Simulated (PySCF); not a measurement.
```xyz
3
charge 0, multiplicity 1
O    -1.1232    0.3601   -0.0136
C    -0.0047    0.0551   -0.0119
O     1.1138   -0.2499   -0.0102
```

What structure does this define?

Formula CO2. SMILES: `O=C=O`. The point group is D∞h. All atoms lie on one line. Coordination: 1 C linear.

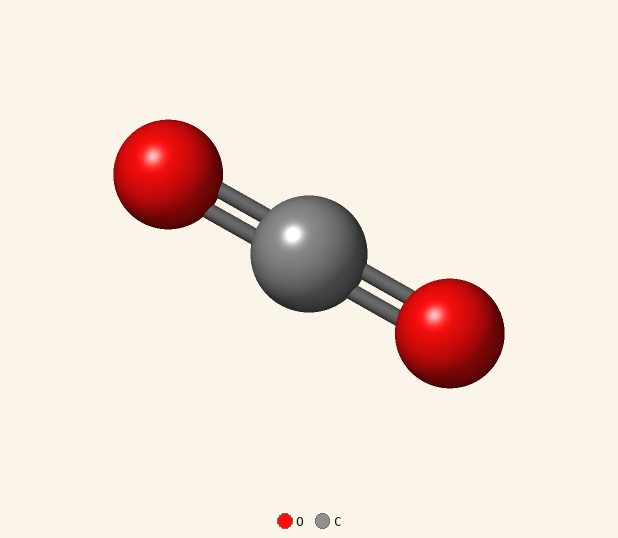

Figure made from data computed with PySCF.

Run time: the PySCF run behind this (3 atoms in its input) took 12 min (wall time) on one thread (processor not recorded).
